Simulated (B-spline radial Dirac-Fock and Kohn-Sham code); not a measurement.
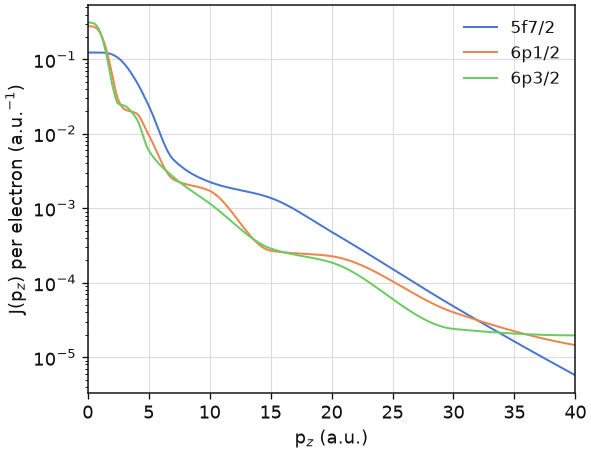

Compton profiles of the subshells 5f7/2, 6p1/2 and 6p3/2, per electron. Species: Es⁸⁺, configuration [Rn] 5f5. Method: the impulse approximation on Dirac–Fock orbitals (average of configuration) (computed with a B-spline radial code). Open shells are averaged over j.

Q: Which of the subshells shown has the highest J(0), and what does that say?

A: 6p3/2, J(0) = 0.312 a.u.⁻¹. J(0) is half the mean of 1/p, so of those shown it has the most weight at low momentum.

Q: Which of them has the largest mean momentum?

A: 5f7/2, ⟨p⟩ = 5.36 a.u.
